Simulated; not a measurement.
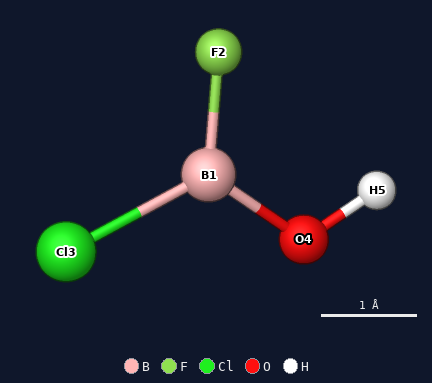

**Figure 1.** The starting structure (ball-and-stick view, seen at a tilt; atoms are numbered from 1 in the order of the input). Bond lengths as drawn: B–Cl 1.76 Å, B–F 1.31 Å, B–O 1.33 Å and H–O 0.95 Å.

Run report: BHClOF, molecular dynamics (part 1 of 2)

System: BHClOF.
Method: RHF/def2-SVP.

One setting was made poor on purpose. It belongs to a series of runs on one base structure; here: dynamics from the start. Figures and captions count atoms from 1; the log counts them from 0 in places.

**Input file**
```yaml
crystal:
  periodic: [false, false, false]
  atoms:
    - { symbol: B, position_ang: [0.025603, -0.107467, -0.077934] }
    - { symbol: F, position_ang: [-0.034922, -0.087733, 1.235383] }
    - { symbol: Cl, position_ang: [1.575577, 0.188863, -0.855714] }
    - { symbol: O, position_ang: [-1.059248, -0.346082, -0.807351] }
    - { symbol: H, position_ang: [-1.848111, -0.494281, -0.305885] }
basis:
  gaussian: { orbitals: def2-SVP }
hamiltonian:
  xc: hf
md:
  timestep: 2.0
  n_steps: 40
  ensemble: nve
  temperature: 1000.0
  initial_velocities: maxwell_boltzmann
  seed: 12697
```

Run on 1 thread of Arm Neoverse V2, 24 GiB of memory available, shared host.

Launched with:
```bash
dft run input.yaml --threads 1 --pin off --max-ram 2048MiB --backend cpu --events-out ev --progress --plain --runs-dir out
```

**Output**
```
Engine: dft, aarch64-unknown-linux-gnu
Functional definition: HF
  exchange = exact_x
  correlation = 0
672 factors; integrals over basis functions are off by at most 5.0e-4 eV
mean field evaluation 1: about -17927.9888 eV, gradient 3.5e1 eV
mean field evaluation 2: about -17928.1079 eV, gradient 3.6e1 eV
mean field evaluation 4: about -17930.5107 eV, gradient 2.2e0 eV
mean field evaluation 8: about -17930.5386 eV, gradient 1.6e-1 eV
mean field -17930.53866356 eV, -658.9351421302 hartree, gradient 4.8e-5 eV, S^2 0.000000; 0 other end points of the search recorded, 0 dependent functions left out
the calculation of the forces begins
reference -17930.53866356 eV, -658.9351421302 hartree; 20, 20 occupied and 45, 45 virtual orbitals, 672 factors
md step     0: t =     0.00 fs  T =  1000.0 K  F+E_penalty+E_count = -17930.53866356 eV  E_kin = 0.387780 eV  conserved = -17930.15088356 eV  (35 SCF iters)
these checks for a lower state are left out or cut short: starts, cluster_reference, orbital_swaps, neighbouring_geometries, increment
672 factors; integrals over basis functions are off by at most 5.2e-4 eV
mean field evaluation 16: about -17930.3547 eV, gradient 1.4e-3 eV
mean field -17930.35467972 eV, -658.9283808490 hartree, gradient 5.6e-6 eV, S^2 0.000000; 0 other end points of the search recorded, 0 dependent functions left out
[... from here on the field's lines of each further geometry are left out, up to the last ...]
md step     1: t =     2.00 fs  T =   687.7 K  F+E_penalty+E_count = -17930.35467972 eV  E_kin = 0.266695 eV  conserved = -17930.08798471 eV  (35 SCF iters)
md step     2: t =     4.00 fs  T =   588.4 K  F+E_penalty+E_count = -17930.36735769 eV  E_kin = 0.228151 eV  conserved = -17930.13920713 eV  (36 SCF iters)
md step     3: t =     6.00 fs  T =   300.3 K  F+E_penalty+E_count = -17930.12222742 eV  E_kin = 0.116467 eV  conserved = -17930.00576050 eV  (35 SCF iters)
md step     4: t =     8.00 fs  T =   379.7 K  F+E_penalty+E_count = -17930.13230109 eV  E_kin = 0.147247 eV  conserved = -17929.98505399 eV  (35 SCF iters)
md step     5: t =    10.00 fs  T =   569.0 K  F+E_penalty+E_count = -17930.22067531 eV  E_kin = 0.220654 eV  conserved = -17930.00002114 eV  (36 SCF iters)
md step     6: t =    12.00 fs  T =   541.3 K  F+E_penalty+E_count = -17930.17414383 eV  E_kin = 0.209923 eV  conserved = -17929.96422050 eV  (34 SCF iters)
md step     7: t =    14.00 fs  T =   667.1 K  F+E_penalty+E_count = -17930.34645908 eV  E_kin = 0.258702 eV  conserved = -17930.08775705 eV  (34 SCF iters)
md step     8: t =    16.00 fs  T =   387.8 K  F+E_penalty+E_count = -17930.19513998 eV  E_kin = 0.150366 eV  conserved = -17930.04477441 eV  (35 SCF iters)
md step     9: t =    18.00 fs  T =   393.4 K  F+E_penalty+E_count = -17930.26347794 eV  E_kin = 0.152547 eV  conserved = -17930.11093093 eV  (34 SCF iters)
md step    10: t =    20.00 fs  T =   360.0 K  F+E_penalty+E_count = -17930.21029091 eV  E_kin = 0.139603 eV  conserved = -17930.07068840 eV  (35 SCF iters)
md step    11: t =    22.00 fs  T =   455.4 K  F+E_penalty+E_count = -17930.19681206 eV  E_kin = 0.176579 eV  conserved = -17930.02023316 eV  (34 SCF iters)
md step    12: t =    24.00 fs  T =   629.4 K  F+E_penalty+E_count = -17930.28200370 eV  E_kin = 0.244053 eV  conserved = -17930.03795085 eV  (36 SCF iters)
md step    13: t =    26.00 fs  T =   528.5 K  F+E_penalty+E_count = -17930.21504885 eV  E_kin = 0.204934 eV  conserved = -17930.01011441 eV  (35 SCF iters)
md step    14: t =    28.00 fs  T =   539.3 K  F+E_penalty+E_count = -17930.33159720 eV  E_kin = 0.209141 eV  conserved = -17930.12245661 eV  (35 SCF iters)
md step    15: t =    30.00 fs  T =   287.0 K  F+E_penalty+E_count = -17930.18076238 eV  E_kin = 0.111308 eV  conserved = -17930.06945399 eV  (36 SCF iters)
md step    16: t =    32.00 fs  T =   468.5 K  F+E_penalty+E_count = -17930.31583284 eV  E_kin = 0.181694 eV  conserved = -17930.13413926 eV  (36 SCF iters)
md step    17: t =    34.00 fs  T =   581.3 K  F+E_penalty+E_count = -17930.27773008 eV  E_kin = 0.225409 eV  conserved = -17930.05232102 eV  (36 SCF iters)
md step    18: t =    36.00 fs  T =   753.5 K  F+E_penalty+E_count = -17930.30118030 eV  E_kin = 0.292211 eV  conserved = -17930.00896979 eV  (35 SCF iters)
md step    19: t =    38.00 fs  T =   860.4 K  F+E_penalty+E_count = -17930.36319530 eV  E_kin = 0.333641 eV  conserved = -17930.02955439 eV  (59 SCF iters)
md step    20: t =    40.00 fs  T =   536.4 K  F+E_penalty+E_count = -17930.18064468 eV  E_kin = 0.208024 eV  conserved = -17929.97262045 eV  (34 SCF iters)
md step    21: t =    42.00 fs  T =   446.9 K  F+E_penalty+E_count = -17930.25239967 eV  E_kin = 0.173318 eV  conserved = -17930.07908177 eV  (34 SCF iters)
md step    22: t =    44.00 fs  T =   245.1 K  F+E_penalty+E_count = -17930.13422778 eV  E_kin = 0.095029 eV  conserved = -17930.03919914 eV  (35 SCF iters)
md step    23: t =    46.00 fs  T =   492.7 K  F+E_penalty+E_count = -17930.30119108 eV  E_kin = 0.191054 eV  conserved = -17930.11013661 eV  (34 SCF iters)
md step    24: t =    48.00 fs  T =   716.8 K  F+E_penalty+E_count = -17930.37816224 eV  E_kin = 0.277959 eV  conserved = -17930.10020374 eV  (36 SCF iters)
md step    25: t =    50.00 fs  T =   741.1 K  F+E_penalty+E_count = -17930.32729894 eV  E_kin = 0.287386 eV  conserved = -17930.03991298 eV  (35 SCF iters)
md step    26: t =    52.00 fs  T =   687.9 K  F+E_penalty+E_count = -17930.33173105 eV  E_kin = 0.266770 eV  conserved = -17930.06496138 eV  (36 SCF iters)
md step    27: t =    54.00 fs  T =   302.6 K  F+E_penalty+E_count = -17930.09531038 eV  E_kin = 0.117347 eV  conserved = -17929.97796383 eV  (35 SCF iters)
md step    28: t =    56.00 fs  T =   348.0 K  F+E_penalty+E_count = -17930.20032002 eV  E_kin = 0.134937 eV  conserved = -17930.06538322 eV  (35 SCF iters)
md step    29: t =    58.00 fs  T =   331.7 K  F+E_penalty+E_count = -17930.16391208 eV  E_kin = 0.128642 eV  conserved = -17930.03526987 eV  (36 SCF iters)
md step    30: t =    60.00 fs  T =   643.2 K  F+E_penalty+E_count = -17930.35493643 eV  E_kin = 0.249418 eV  conserved = -17930.10551808 eV  (35 SCF iters)
md step    31: t =    62.00 fs  T =   782.5 K  F+E_penalty+E_count = -17930.39673240 eV  E_kin = 0.303454 eV  conserved = -17930.09327865 eV  (36 SCF iters)
md step    32: t =    64.00 fs  T =   682.0 K  F+E_penalty+E_count = -17930.29645928 eV  E_kin = 0.264483 eV  conserved = -17930.03197641 eV  (34 SCF iters)
md step    33: t =    66.00 fs  T =   597.6 K  F+E_penalty+E_count = -17930.28171416 eV  E_kin = 0.231740 eV  conserved = -17930.04997432 eV  (35 SCF iters)
md step    34: t =    68.00 fs  T =   340.8 K  F+E_penalty+E_count = -17930.12797874 eV  E_kin = 0.132156 eV  conserved = -17929.99582274 eV  (34 SCF iters)
md step    35: t =    70.00 fs  T =   453.0 K  F+E_penalty+E_count = -17930.27860505 eV  E_kin = 0.175660 eV  conserved = -17930.10294522 eV  (34 SCF iters)
md step    36: t =    72.00 fs  T =   441.3 K  F+E_penalty+E_count = -17930.23685319 eV  E_kin = 0.171137 eV  conserved = -17930.06571611 eV  (35 SCF iters)
md step    37: t =    74.00 fs  T =   609.7 K  F+E_penalty+E_count = -17930.36946437 eV  E_kin = 0.236420 eV  conserved = -17930.13304399 eV  (35 SCF iters)
md step    38: t =    76.00 fs  T =   507.5 K  F+E_penalty+E_count = -17930.29112220 eV  E_kin = 0.196808 eV  conserved = -17930.09431461 eV  (36 SCF iters)
md step    39: t =    78.00 fs  T =   322.3 K  F+E_penalty+E_count = -17930.15536765 eV  E_kin = 0.124992 eV  conserved = -17930.03037555 eV  (35 SCF iters)
the calculation of the forces begins
reference -17930.18895252 eV, -658.9222904864 hartree; 20, 20 occupied and 45, 45 virtual orbitals, 672 factors
672 factors; integrals over basis functions are off by at most 5.8e-4 eV
mean field -17930.18895252 eV, -658.9222904864 hartree, gradient 5.7e-6 eV, S^2 0.000000; 1 other end points of the search recorded, 0 dependent functions left out
the calculation of the forces begins
reference -17930.18895252 eV, -658.9222904864 hartree; 20, 20 occupied and 45, 45 virtual orbitals, 672 factors
md step    40: t =    80.00 fs  T =   331.6 K  F+E_penalty+E_count = -17930.18895252 eV  E_kin = 0.128595 eV  conserved = -17930.06035762 eV  (59 SCF iters)
```

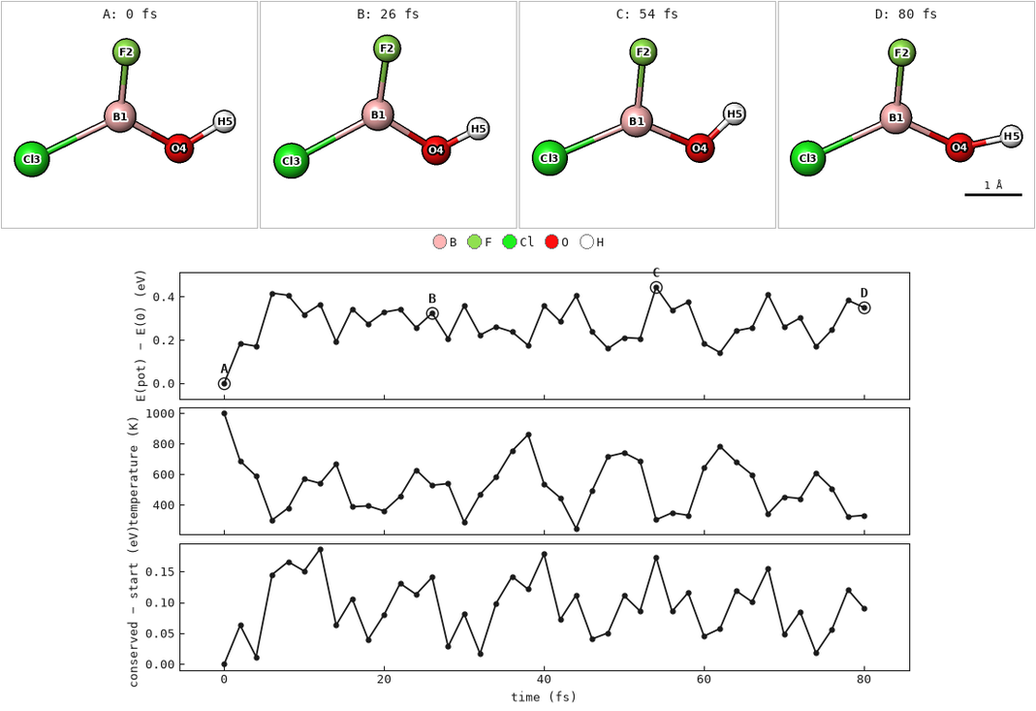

**Figure 2.** Frames of the molecular dynamics (ball-and-stick, seen at a tilt) above the curves, on which the letters mark them. The trajectory kept here has 41 frames over 80 fs. The temperature starts at 1000 K, ranges from 245 to 1000 K and averages 503 K over the second half. The potential energy ends 0.350 eV above its first value. The conserved quantity stays within 0.19 eV. After an unweighted best fit of the last frame on the first, the root-mean-square displacement is 0.13 Å.

```
Total energy: -17930.18895252 eV, -658.9222904864 hartree
Atom 0 at     0.047218    -0.160258    -0.136874 Å, force    -2.643370     0.525921     2.450610 eV/Å
Atom 1 at    -0.009618    -0.080174     1.229892 Å, force     0.174589    -0.277453    -1.854957 eV/Å
Atom 2 at     1.591136     0.200508    -0.837955 Å, force     0.200181    -0.257241    -0.551928 eV/Å
Atom 3 at    -1.126629    -0.363968    -0.792137 Å, force    -0.311013     0.502587     0.204013 eV/Å
Atom 4 at    -2.034541    -0.196274    -0.436349 Å, force     2.579613    -0.493814    -0.247737 eV/Å
Dipole moment:    -0.404778     0.009405    -0.033885 e Å
```

**Trajectory as extended XYZ (Å, eV, eV/Å), 41 frames, from step=0 to step=40**
```
5
Properties=species:S:1:pos:R:3:forces:R:3 step=0 time_fs=0.0 energy=-17930.53866 temperature=1000.0
B     0.0256   -0.1075   -0.0779   -0.0072  -0.0020   0.0073
F    -0.0349   -0.0877    1.2354    0.0031   0.0008  -0.0028
Cl    1.5756    0.1889   -0.8557    0.0030   0.0007  -0.0018
O    -1.0592   -0.3461   -0.8074    0.0035   0.0010  -0.0033
H    -1.8481   -0.4943   -0.3059   -0.0025  -0.0006   0.0006
5
Properties=species:S:1:pos:R:3:forces:R:3 step=1 time_fs=2.0 energy=-17930.35468 temperature=687.7
B     0.0534   -0.1075   -0.0867   -1.6959  -0.2455   1.1055
F    -0.0427   -0.0887    1.2410    0.3601   0.0525  -0.5164
Cl    1.5698    0.1887   -0.8576    0.6727   0.0962  -0.2808
O    -1.0492   -0.3466   -0.8006   -2.6329  -0.3086   0.7720
H    -1.9545   -0.4620   -0.3589    3.2960   0.4054  -1.0804
5
Properties=species:S:1:pos:R:3:forces:R:3 step=2 time_fs=4.0 energy=-17930.36736 temperature=588.4
B     0.0752   -0.1084   -0.0915   -3.0459  -0.4086   1.7315
F    -0.0498   -0.0897    1.2456    0.6379   0.0838  -0.8738
Cl    1.5647    0.1886   -0.8598    1.2366   0.1751  -0.5100
O    -1.0456   -0.3478   -0.7920    0.2295   0.0976  -0.7278
H    -1.9348   -0.4141   -0.4532    0.9420   0.0521   0.3800
5
Properties=species:S:1:pos:R:3:forces:R:3 step=3 time_fs=6.0 energy=-17930.12223 temperature=300.3
B     0.0861   -0.1107   -0.0901   -3.6648  -0.4407   1.8931
F    -0.0556   -0.0904    1.2484    0.7970   0.0990  -0.9588
Cl    1.5610    0.1888   -0.8626    1.5170   0.2013  -0.5913
O    -1.0413   -0.3487   -0.7851    6.1116   0.2579  -2.6044
H    -1.8789   -0.3643   -0.5330   -4.7607  -0.1175   2.2615
5
Properties=species:S:1:pos:R:3:forces:R:3 step=4 time_fs=8.0 energy=-17930.13230 temperature=379.7
B     0.0839   -0.1146   -0.0820   -3.0599  -0.2406   1.9079
F    -0.0597   -0.0909    1.2493    0.8271   0.1147  -0.6218
Cl    1.5589    0.1891   -0.8659    1.4986   0.1738  -0.4920
O    -1.0224   -0.3491   -0.7846   -3.1298   0.0804  -0.6249
H    -2.0054   -0.3189   -0.5262    3.8641  -0.1283  -0.1693
5
Properties=species:S:1:pos:R:3:forces:R:3 step=5 time_fs=10.0 energy=-17930.22068 temperature=569.0
B     0.0707   -0.1194   -0.0670   -1.8228  -0.0001   1.2158
F    -0.0622   -0.0912    1.2489    0.6920   0.1142  -0.0538
Cl    1.5585    0.1897   -0.8699    1.1019   0.0763  -0.1989
O    -1.0109   -0.3493   -0.7855   -3.4898   0.1159  -0.7929
H    -1.9839   -0.2785   -0.5259    3.5187  -0.3063  -0.1702
5
Properties=species:S:1:pos:R:3:forces:R:3 step=6 time_fs=12.0 energy=-17930.17414 temperature=541.3
B     0.0511   -0.1242   -0.0477   -0.3215   0.1773  -0.0922
F    -0.0633   -0.0913    1.2484    0.4320   0.1081   0.6783
Cl    1.5593    0.1903   -0.8740    0.5357  -0.0502   0.1831
O    -1.0079   -0.3491   -0.7883    5.2982  -0.7518  -3.1364
H    -1.8276   -0.2498   -0.5321   -5.9444   0.5165   2.3672
5
Properties=species:S:1:pos:R:3:forces:R:3 step=7 time_fs=14.0 energy=-17930.34646 temperature=667.1
B     0.0303   -0.1283   -0.0288    1.2686   0.3883  -1.0729
F    -0.0635   -0.0912    1.2492    0.1847   0.1260   1.5601
Cl    1.5606    0.1909   -0.8780    0.1388  -0.1344   0.4927
O    -0.9922   -0.3508   -0.7987   -3.5775   0.2057  -0.5041
H    -1.8990   -0.2013   -0.4477    1.9854  -0.5857  -0.4758
5
Properties=species:S:1:pos:R:3:forces:R:3 step=8 time_fs=16.0 energy=-17930.19514 temperature=387.8
B     0.0141   -0.1311   -0.0137    2.2487   0.4556  -2.0246
F    -0.0633   -0.0908    1.2533   -0.0223   0.1265   2.0782
Cl    1.5621    0.1913   -0.8814   -0.1534  -0.1889   0.7265
O    -0.9850   -0.3520   -0.8104   -5.0851   0.5411   0.6551
H    -1.8943   -0.1753   -0.3815    3.0120  -0.9342  -1.4352
5
Properties=species:S:1:pos:R:3:forces:R:3 step=9 time_fs=18.0 energy=-17930.26348 temperature=393.4
B     0.0058   -0.1322   -0.0058    2.7256   0.3900  -2.6538
F    -0.0632   -0.0901    1.2615   -0.1815   0.0973   1.8764
Cl    1.5635    0.1915   -0.8840   -0.3487  -0.2180   0.8857
O    -0.9901   -0.3519   -0.8204   -0.0937  -0.1557  -0.6685
H    -1.7744   -0.1850   -0.3703   -2.1016  -0.1136   0.5602
5
Properties=species:S:1:pos:R:3:forces:R:3 step=10 time_fs=20.0 energy=-17930.21029 temperature=360.0
B     0.0074   -0.1320   -0.0073    2.5528   0.3259  -2.4414
F    -0.0634   -0.0892    1.2736   -0.2141   0.0484   0.9979
Cl    1.5644    0.1915   -0.8857   -0.3894  -0.2161   0.9322
O    -0.9955   -0.3522   -0.8321    1.4663  -0.2226  -0.6815
H    -1.7349   -0.1991   -0.3376   -3.4156   0.0643   1.1927
```

The run behind this (5 atoms in its input) took 21 s on one thread of Arm Neoverse V2. The machine was shared, so the time is rough. The program was a development build.
